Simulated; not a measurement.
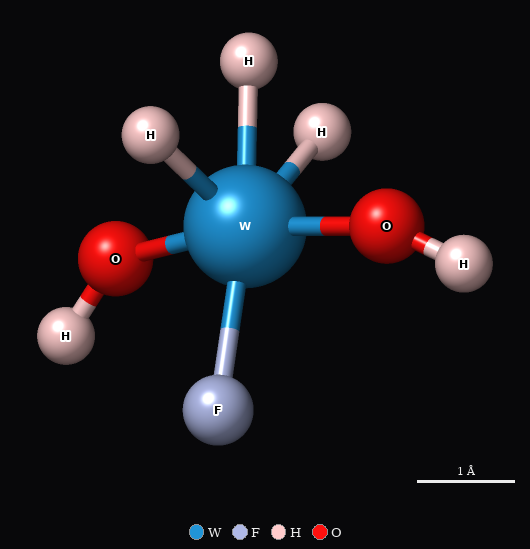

Fig. 1: The starting structure (ball-and-stick view, seen at a tilt). Sticks mark near contacts. Bond lengths as drawn: F–W 2.02 Å, H–O 0.97 to 0.98 Å, H–W 1.70 to 1.77 Å and O–W 1.84 to 1.86 Å.

# WH$_{5}$O$_{2}$F: molecular dynamics (part 1 of 2)

- system: WH$_{5}$O$_{2}$F
- method: RKS PBE-D4/def2-SVP

It belongs to a series of runs on one base structure; here: dynamics from the last frame of an earlier run.

Input file
```yaml
crystal:
  periodic: [false, false, false]
  atoms:
    - { symbol: W, position_ang: [-0.006176, -0.004215, 0.008405] }
    - { symbol: F, position_ang: [0.041639, 0.359849, 1.993897] }
    - { symbol: H, position_ang: [1.607153, 0.104235, -0.512521] }
    - { symbol: O, position_ang: [-0.351314, 1.816469, -0.18695] }
    - { symbol: H, position_ang: [-0.49001, 2.538452, 0.457117] }
    - { symbol: H, position_ang: [-1.052795, -0.319935, -1.318804] }
    - { symbol: O, position_ang: [0.06418, -1.786811, 0.46065] }
    - { symbol: H, position_ang: [-0.187459, -2.5612, 0.988461] }
    - { symbol: H, position_ang: [0.147572, -0.202583, -1.741672] }
basis:
  gaussian: { orbitals: def2-SVP }
hamiltonian:
  xc: pbe
  dispersion: d4
md:
  timestep: 0.5
  n_steps: 100
  ensemble: nvt_langevin
  temperature: 50.0
  initial_velocities: maxwell_boltzmann
  seed: 287373
  friction: 0.05
  masses: [{ species: H, mass: 2.014 }]
```

Run on 1 thread of AMD EPYC (Zen 3), 32 GiB of memory available, shared host.

Run as:
```bash
dft run input.yaml --threads 1 --pin off --max-ram 2048MiB --backend cpu --events-out ev --progress --plain --runs-dir out
```

What the program printed
```
Engine: dft, x86_64-unknown-linux-gnu
Functional definition: PBE
  parameter kappa = 0.804
  parameter beta = 0.06672455060314922
  exchange = pbe_x(kappa = kappa, mu = beta*pi^2/3)
  correlation = pbe_c(beta = beta)
1031 factors; their error is unknown
mean field evaluation 1: about -8698.0631 eV, gradient 7.9e1 eV
mean field evaluation 2: about -8584.1857 eV, gradient 2.4e2 eV
mean field evaluation 4: about -8707.7860 eV, gradient 2.2e1 eV
mean field evaluation 8: about -8708.9994 eV, gradient 1.1e0 eV
mean field evaluation 16: about -8708.9524 eV, gradient 7.1e-4 eV
mean field -8708.95241403 eV, -320.0480980758 hartree, gradient 7.2e-5 eV, S^2 0.000000; 0 other end points of the search recorded, 0 dependent functions left out
the calculation of the forces begins
reference -8708.95248324 eV, -320.0481006190 hartree; 22, 22 occupied and 77, 77 virtual orbitals, 1031 factors
md step     0: t =     0.00 fs  T =    44.4 K  F+E_penalty+E_count = -8709.11723637 eV  E_kin = 0.051704 eV  (30 SCF iters)
these checks for a lower state are left out or cut short: starts, cluster_reference, orbital_swaps, neighbouring_geometries, increment
1031 factors; their error is unknown
mean field -8708.95217583 eV, -320.0480893218 hartree, gradient 7.4e-6 eV, S^2 0.000000; 0 other end points of the search recorded, 0 dependent functions left out
the calculation of the forces begins
reference -8708.95224502 eV, -320.0480918647 hartree; 22, 22 occupied and 77, 77 virtual orbitals, 1031 factors
md step     1: t =     0.50 fs  T =    47.9 K  F+E_penalty+E_count = -8709.11708652 eV  E_kin = 0.055714 eV  (34 SCF iters, 5 dispersion substeps)
[... from here on the SCF iterations and repeated set-up lines of each step are left out, up to the last step ...]
md step     2: t =     1.00 fs  T =    53.7 K  F+E_penalty+E_count = -8709.11773060 eV  E_kin = 0.062432 eV  (34 SCF iters, 5 dispersion substeps)
md step     3: t =     1.50 fs  T =    56.3 K  F+E_penalty+E_count = -8709.11927457 eV  E_kin = 0.065456 eV  (34 SCF iters, 5 dispersion substeps)
md step     4: t =     2.00 fs  T =    55.6 K  F+E_penalty+E_count = -8709.12157012 eV  E_kin = 0.064719 eV  (34 SCF iters, 5 dispersion substeps)
md step     5: t =     2.50 fs  T =    56.1 K  F+E_penalty+E_count = -8709.12448275 eV  E_kin = 0.065260 eV  (34 SCF iters, 5 dispersion substeps)
md step     6: t =     3.00 fs  T =    60.0 K  F+E_penalty+E_count = -8709.12766388 eV  E_kin = 0.069844 eV  (34 SCF iters, 5 dispersion substeps)
md step     7: t =     3.50 fs  T =    56.8 K  F+E_penalty+E_count = -8709.13111084 eV  E_kin = 0.066091 eV  (34 SCF iters, 5 dispersion substeps)
md step     8: t =     4.00 fs  T =    65.6 K  F+E_penalty+E_count = -8709.13536366 eV  E_kin = 0.076346 eV  (34 SCF iters, 5 dispersion substeps)
md step     9: t =     4.50 fs  T =    72.5 K  F+E_penalty+E_count = -8709.14033873 eV  E_kin = 0.084381 eV  (34 SCF iters, 5 dispersion substeps)
md step    10: t =     5.00 fs  T =    74.2 K  F+E_penalty+E_count = -8709.14538645 eV  E_kin = 0.086320 eV  (34 SCF iters, 5 dispersion substeps)
md step    11: t =     5.50 fs  T =    75.3 K  F+E_penalty+E_count = -8709.15051468 eV  E_kin = 0.087650 eV  (34 SCF iters, 5 dispersion substeps)
md step    12: t =     6.00 fs  T =    74.2 K  F+E_penalty+E_count = -8709.15540392 eV  E_kin = 0.086311 eV  (34 SCF iters, 5 dispersion substeps)
md step    13: t =     6.50 fs  T =    75.3 K  F+E_penalty+E_count = -8709.15978238 eV  E_kin = 0.087552 eV  (35 SCF iters, 5 dispersion substeps)
md step    14: t =     7.00 fs  T =    77.2 K  F+E_penalty+E_count = -8709.16355409 eV  E_kin = 0.089843 eV  (35 SCF iters, 5 dispersion substeps)
md step    15: t =     7.50 fs  T =    78.5 K  F+E_penalty+E_count = -8709.16730330 eV  E_kin = 0.091265 eV  (35 SCF iters, 5 dispersion substeps)
md step    16: t =     8.00 fs  T =    75.9 K  F+E_penalty+E_count = -8709.17145567 eV  E_kin = 0.088264 eV  (35 SCF iters, 5 dispersion substeps)
md step    17: t =     8.50 fs  T =    75.8 K  F+E_penalty+E_count = -8709.17588168 eV  E_kin = 0.088221 eV  (31 SCF iters, 5 dispersion substeps)
md step    18: t =     9.00 fs  T =    70.6 K  F+E_penalty+E_count = -8709.18033361 eV  E_kin = 0.082103 eV  (35 SCF iters, 5 dispersion substeps)
md step    19: t =     9.50 fs  T =    75.2 K  F+E_penalty+E_count = -8709.18473711 eV  E_kin = 0.087444 eV  (34 SCF iters, 5 dispersion substeps)
md step    20: t =    10.00 fs  T =    68.8 K  F+E_penalty+E_count = -8709.18894896 eV  E_kin = 0.080024 eV  (34 SCF iters, 5 dispersion substeps)
md step    21: t =    10.50 fs  T =    69.8 K  F+E_penalty+E_count = -8709.19326331 eV  E_kin = 0.081250 eV  (34 SCF iters, 5 dispersion substeps)
md step    22: t =    11.00 fs  T =    74.9 K  F+E_penalty+E_count = -8709.19823765 eV  E_kin = 0.087100 eV  (34 SCF iters, 5 dispersion substeps)
md step    23: t =    11.50 fs  T =    73.0 K  F+E_penalty+E_count = -8709.20318797 eV  E_kin = 0.084904 eV  (34 SCF iters, 5 dispersion substeps)
md step    24: t =    12.00 fs  T =    69.4 K  F+E_penalty+E_count = -8709.20759979 eV  E_kin = 0.080767 eV  (34 SCF iters, 5 dispersion substeps)
md step    25: t =    12.50 fs  T =    63.6 K  F+E_penalty+E_count = -8709.21156310 eV  E_kin = 0.073991 eV  (34 SCF iters, 5 dispersion substeps)
md step    26: t =    13.00 fs  T =    60.4 K  F+E_penalty+E_count = -8709.21503445 eV  E_kin = 0.070310 eV  (34 SCF iters, 5 dispersion substeps)
md step    27: t =    13.50 fs  T =    60.5 K  F+E_penalty+E_count = -8709.21797669 eV  E_kin = 0.070354 eV  (34 SCF iters, 5 dispersion substeps)
md step    28: t =    14.00 fs  T =    61.7 K  F+E_penalty+E_count = -8709.22028402 eV  E_kin = 0.071745 eV  (34 SCF iters, 5 dispersion substeps)
md step    29: t =    14.50 fs  T =    57.0 K  F+E_penalty+E_count = -8709.22211452 eV  E_kin = 0.066326 eV  (34 SCF iters, 5 dispersion substeps)
md step    30: t =    15.00 fs  T =    57.4 K  F+E_penalty+E_count = -8709.22366763 eV  E_kin = 0.066733 eV  (34 SCF iters, 5 dispersion substeps)
md step    31: t =    15.50 fs  T =    58.4 K  F+E_penalty+E_count = -8709.22499202 eV  E_kin = 0.067964 eV  (34 SCF iters, 5 dispersion substeps)
md step    32: t =    16.00 fs  T =    54.3 K  F+E_penalty+E_count = -8709.22584646 eV  E_kin = 0.063150 eV  (34 SCF iters, 5 dispersion substeps)
md step    33: t =    16.50 fs  T =    54.3 K  F+E_penalty+E_count = -8709.22607413 eV  E_kin = 0.063198 eV  (34 SCF iters, 5 dispersion substeps)
md step    34: t =    17.00 fs  T =    57.7 K  F+E_penalty+E_count = -8709.22595078 eV  E_kin = 0.067078 eV  (34 SCF iters, 5 dispersion substeps)
md step    35: t =    17.50 fs  T =    65.4 K  F+E_penalty+E_count = -8709.22528134 eV  E_kin = 0.076050 eV  (34 SCF iters, 5 dispersion substeps)
md step    36: t =    18.00 fs  T =    72.3 K  F+E_penalty+E_count = -8709.22397088 eV  E_kin = 0.084072 eV  (31 SCF iters, 5 dispersion substeps)
md step    37: t =    18.50 fs  T =    71.6 K  F+E_penalty+E_count = -8709.22233928 eV  E_kin = 0.083262 eV  (34 SCF iters, 5 dispersion substeps)
md step    38: t =    19.00 fs  T =    68.5 K  F+E_penalty+E_count = -8709.22053788 eV  E_kin = 0.079706 eV  (34 SCF iters, 5 dispersion substeps)
md step    39: t =    19.50 fs  T =    70.5 K  F+E_penalty+E_count = -8709.21884572 eV  E_kin = 0.081961 eV  (33 SCF iters, 5 dispersion substeps)
md step    40: t =    20.00 fs  T =    67.1 K  F+E_penalty+E_count = -8709.21715087 eV  E_kin = 0.078025 eV  (33 SCF iters, 5 dispersion substeps)
md step    41: t =    20.50 fs  T =    66.7 K  F+E_penalty+E_count = -8709.21525397 eV  E_kin = 0.077559 eV  (33 SCF iters, 5 dispersion substeps)
md step    42: t =    21.00 fs  T =    71.1 K  F+E_penalty+E_count = -8709.21319893 eV  E_kin = 0.082712 eV  (33 SCF iters, 5 dispersion substeps)
md step    43: t =    21.50 fs  T =    66.5 K  F+E_penalty+E_count = -8709.21091089 eV  E_kin = 0.077359 eV  (33 SCF iters, 5 dispersion substeps)
md step    44: t =    22.00 fs  T =    65.7 K  F+E_penalty+E_count = -8709.20823791 eV  E_kin = 0.076467 eV  (33 SCF iters, 5 dispersion substeps)
md step    45: t =    22.50 fs  T =    59.2 K  F+E_penalty+E_count = -8709.20567061 eV  E_kin = 0.068892 eV  (32 SCF iters, 5 dispersion substeps)
md step    46: t =    23.00 fs  T =    54.3 K  F+E_penalty+E_count = -8709.20401055 eV  E_kin = 0.063113 eV  (33 SCF iters, 5 dispersion substeps)
md step    47: t =    23.50 fs  T =    47.9 K  F+E_penalty+E_count = -8709.20319835 eV  E_kin = 0.055707 eV  (33 SCF iters, 5 dispersion substeps)
md step    48: t =    24.00 fs  T =    51.5 K  F+E_penalty+E_count = -8709.20326577 eV  E_kin = 0.059956 eV  (33 SCF iters, 5 dispersion substeps)
md step    49: t =    24.50 fs  T =    55.6 K  F+E_penalty+E_count = -8709.20393341 eV  E_kin = 0.064651 eV  (33 SCF iters, 5 dispersion substeps)
md step    50: t =    25.00 fs  T =    58.0 K  F+E_penalty+E_count = -8709.20485215 eV  E_kin = 0.067446 eV  (33 SCF iters, 5 dispersion substeps)
md step    51: t =    25.50 fs  T =    58.1 K  F+E_penalty+E_count = -8709.20580839 eV  E_kin = 0.067579 eV  (33 SCF iters, 5 dispersion substeps)
md step    52: t =    26.00 fs  T =    58.0 K  F+E_penalty+E_count = -8709.20668308 eV  E_kin = 0.067531 eV  (33 SCF iters, 5 dispersion substeps)
md step    53: t =    26.50 fs  T =    56.9 K  F+E_penalty+E_count = -8709.20709393 eV  E_kin = 0.066196 eV  (33 SCF iters, 5 dispersion substeps)
md step    54: t =    27.00 fs  T =    59.8 K  F+E_penalty+E_count = -8709.20709471 eV  E_kin = 0.069542 eV  (33 SCF iters, 5 dispersion substeps)
md step    55: t =    27.50 fs  T =    55.8 K  F+E_penalty+E_count = -8709.20638010 eV  E_kin = 0.064931 eV  (33 SCF iters, 5 dispersion substeps)
md step    56: t =    28.00 fs  T =    49.0 K  F+E_penalty+E_count = -8709.20460806 eV  E_kin = 0.056972 eV  (33 SCF iters, 5 dispersion substeps)
md step    57: t =    28.50 fs  T =    50.3 K  F+E_penalty+E_count = -8709.20232476 eV  E_kin = 0.058553 eV  (33 SCF iters, 5 dispersion substeps)
md step    58: t =    29.00 fs  T =    50.6 K  F+E_penalty+E_count = -8709.20000533 eV  E_kin = 0.058831 eV  (33 SCF iters, 5 dispersion substeps)
md step    59: t =    29.50 fs  T =    48.2 K  F+E_penalty+E_count = -8709.19780370 eV  E_kin = 0.056066 eV  (33 SCF iters, 5 dispersion substeps)
md step    60: t =    30.00 fs  T =    47.9 K  F+E_penalty+E_count = -8709.19600612 eV  E_kin = 0.055760 eV  (33 SCF iters, 5 dispersion substeps)
md step    61: t =    30.50 fs  T =    41.9 K  F+E_penalty+E_count = -8709.19481727 eV  E_kin = 0.048704 eV  (33 SCF iters, 5 dispersion substeps)
md step    62: t =    31.00 fs  T =    38.2 K  F+E_penalty+E_count = -8709.19374171 eV  E_kin = 0.044402 eV  (33 SCF iters, 5 dispersion substeps)
md step    63: t =    31.50 fs  T =    33.5 K  F+E_penalty+E_count = -8709.19285067 eV  E_kin = 0.038931 eV  (34 SCF iters, 5 dispersion substeps)
md step    64: t =    32.00 fs  T =    30.6 K  F+E_penalty+E_count = -8709.19296961 eV  E_kin = 0.035600 eV  (33 SCF iters, 5 dispersion substeps)
md step    65: t =    32.50 fs  T =    29.2 K  F+E_penalty+E_count = -8709.19418536 eV  E_kin = 0.034015 eV  (34 SCF iters, 5 dispersion substeps)
md step    66: t =    33.00 fs  T =    35.6 K  F+E_penalty+E_count = -8709.19531982 eV  E_kin = 0.041396 eV  (34 SCF iters, 5 dispersion substeps)
md step    67: t =    33.50 fs  T =    38.6 K  F+E_penalty+E_count = -8709.19609600 eV  E_kin = 0.044896 eV  (34 SCF iters, 5 dispersion substeps)
md step    68: t =    34.00 fs  T =    43.9 K  F+E_penalty+E_count = -8709.19675092 eV  E_kin = 0.051031 eV  (34 SCF iters, 5 dispersion substeps)
md step    69: t =    34.50 fs  T =    46.1 K  F+E_penalty+E_count = -8709.19757371 eV  E_kin = 0.053642 eV  (34 SCF iters, 5 dispersion substeps)
md step    70: t =    35.00 fs  T =    48.6 K  F+E_penalty+E_count = -8709.19890537 eV  E_kin = 0.056549 eV  (34 SCF iters, 5 dispersion substeps)
md step    71: t =    35.50 fs  T =    44.3 K  F+E_penalty+E_count = -8709.20003970 eV  E_kin = 0.051548 eV  (33 SCF iters, 5 dispersion substeps)
md step    72: t =    36.00 fs  T =    52.8 K  F+E_penalty+E_count = -8709.20129617 eV  E_kin = 0.061453 eV  (33 SCF iters, 5 dispersion substeps)
md step    73: t =    36.50 fs  T =    59.2 K  F+E_penalty+E_count = -8709.20277044 eV  E_kin = 0.068868 eV  (33 SCF iters, 5 dispersion substeps)
md step    74: t =    37.00 fs  T =    59.1 K  F+E_penalty+E_count = -8709.20429788 eV  E_kin = 0.068715 eV  (33 SCF iters, 5 dispersion substeps)
md step    75: t =    37.50 fs  T =    61.6 K  F+E_penalty+E_count = -8709.20593939 eV  E_kin = 0.071686 eV  (33 SCF iters, 5 dispersion substeps)
md step    76: t =    38.00 fs  T =    65.5 K  F+E_penalty+E_count = -8709.20744685 eV  E_kin = 0.076244 eV  (34 SCF iters, 5 dispersion substeps)
md step    77: t =    38.50 fs  T =    59.6 K  F+E_penalty+E_count = -8709.20851017 eV  E_kin = 0.069337 eV  (34 SCF iters, 5 dispersion substeps)
md step    78: t =    39.00 fs  T =    56.2 K  F+E_penalty+E_count = -8709.20926218 eV  E_kin = 0.065381 eV  (34 SCF iters, 5 dispersion substeps)
md step    79: t =    39.50 fs  T =    61.7 K  F+E_penalty+E_count = -8709.20960813 eV  E_kin = 0.071819 eV  (34 SCF iters, 5 dispersion substeps)
md step    80: t =    40.00 fs  T =    57.7 K  F+E_penalty+E_count = -8709.20909299 eV  E_kin = 0.067143 eV  (34 SCF iters, 5 dispersion substeps)
md step    81: t =    40.50 fs  T =    57.0 K  F+E_penalty+E_count = -8709.20801057 eV  E_kin = 0.066342 eV  (34 SCF iters, 5 dispersion substeps)
md step    82: t =    41.00 fs  T =    60.0 K  F+E_penalty+E_count = -8709.20641670 eV  E_kin = 0.069804 eV  (33 SCF iters, 5 dispersion substeps)
md step    83: t =    41.50 fs  T =    60.4 K  F+E_penalty+E_count = -8709.20415318 eV  E_kin = 0.070263 eV  (33 SCF iters, 5 dispersion substeps)
md step    84: t =    42.00 fs  T =    61.2 K  F+E_penalty+E_count = -8709.20136536 eV  E_kin = 0.071139 eV  (34 SCF iters, 5 dispersion substeps)
md step    85: t =    42.50 fs  T =    53.3 K  F+E_penalty+E_count = -8709.19849131 eV  E_kin = 0.062015 eV  (34 SCF iters, 5 dispersion substeps)
md step    86: t =    43.00 fs  T =    55.6 K  F+E_penalty+E_count = -8709.19651209 eV  E_kin = 0.064702 eV  (34 SCF iters, 5 dispersion substeps)
md step    87: t =    43.50 fs  T =    56.1 K  F+E_penalty+E_count = -8709.19546190 eV  E_kin = 0.065301 eV  (33 SCF iters, 5 dispersion substeps)
md step    88: t =    44.00 fs  T =    56.0 K  F+E_penalty+E_count = -8709.19540017 eV  E_kin = 0.065099 eV  (34 SCF iters, 5 dispersion substeps)
md step    89: t =    44.50 fs  T =    56.3 K  F+E_penalty+E_count = -8709.19654495 eV  E_kin = 0.065452 eV  (34 SCF iters, 5 dispersion substeps)
md step    90: t =    45.00 fs  T =    53.1 K  F+E_penalty+E_count = -8709.19836894 eV  E_kin = 0.061783 eV  (34 SCF iters, 5 dispersion substeps)
md step    91: t =    45.50 fs  T =    52.2 K  F+E_penalty+E_count = -8709.20013102 eV  E_kin = 0.060703 eV  (34 SCF iters, 5 dispersion substeps)
md step    92: t =    46.00 fs  T =    53.6 K  F+E_penalty+E_count = -8709.20133574 eV  E_kin = 0.062365 eV  (34 SCF iters, 5 dispersion substeps)
md step    93: t =    46.50 fs  T =    62.9 K  F+E_penalty+E_count = -8709.20248058 eV  E_kin = 0.073195 eV  (34 SCF iters, 5 dispersion substeps)
md step    94: t =    47.00 fs  T =    73.9 K  F+E_penalty+E_count = -8709.20371990 eV  E_kin = 0.086002 eV  (33 SCF iters, 5 dispersion substeps)
md step    95: t =    47.50 fs  T =    77.6 K  F+E_penalty+E_count = -8709.20464879 eV  E_kin = 0.090231 eV  (33 SCF iters, 5 dispersion substeps)
md step    96: t =    48.00 fs  T =    74.7 K  F+E_penalty+E_count = -8709.20504297 eV  E_kin = 0.086940 eV  (33 SCF iters, 5 dispersion substeps)
md step    97: t =    48.50 fs  T =    74.1 K  F+E_penalty+E_count = -8709.20505745 eV  E_kin = 0.086153 eV  (33 SCF iters, 5 dispersion substeps)
md step    98: t =    49.00 fs  T =    66.9 K  F+E_penalty+E_count = -8709.20515001 eV  E_kin = 0.077840 eV  (33 SCF iters, 5 dispersion substeps)
md step    99: t =    49.50 fs  T =    71.9 K  F+E_penalty+E_count = -8709.20557393 eV  E_kin = 0.083688 eV  (33 SCF iters, 5 dispersion substeps)
these checks for a lower state are left out or cut short: starts, cluster_reference, orbital_swaps, neighbouring_geometries, increment
1031 factors; their error is unknown
mean field evaluation 832: about -8709.0411 eV, gradient 5.1e-5 eV
mean field -8709.04111264 eV, -320.0513576896 hartree, gradient 2.2e-5 eV, S^2 0.000000; 0 other end points of the search recorded, 0 dependent functions left out
the calculation of the forces begins
reference -8709.04118196 eV, -320.0513602370 hartree; 22, 22 occupied and 77, 77 virtual orbitals, 1031 factors
1031 factors; their error is unknown
mean field -8709.04111264 eV, -320.0513576896 hartree, gradient 2.4e-5 eV, S^2 0.000000; 1 other end points of the search recorded, 0 dependent functions left out
the calculation of the forces begins
reference -8709.04118196 eV, -320.0513602370 hartree; 22, 22 occupied and 77, 77 virtual orbitals, 1031 factors
md step   100: t =    50.00 fs  T =    84.5 K  F+E_penalty+E_count = -8709.20638182 eV  E_kin = 0.098262 eV  (33 SCF iters, 5 dispersion substeps)
```

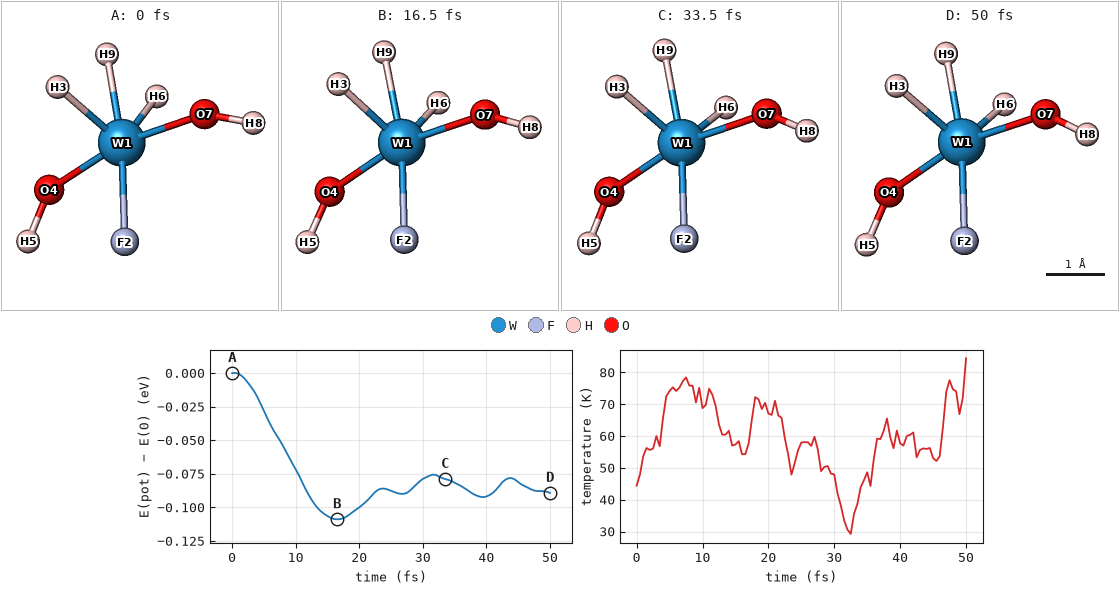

Fig. 2: Frames of the molecular dynamics (ball-and-stick, seen at a tilt) above the curves, on which the letters mark them. The trajectory kept here has 101 frames over 50 fs. The temperature starts at 44 K, ranges from 29 to 84 K and averages 55 K over the second half. The potential energy ends 0.089 eV below its first value. After an unweighted best fit of the last frame on the first, the root-mean-square displacement is 0.09 Å.

Cost: the PBE-D4/def2-SVP dynamics run behind this (9 atoms in its input) took 7.2 min of wall time on one thread of AMD EPYC 7R43 (Zen 3). The machine was shared with other jobs. The program was a development build.
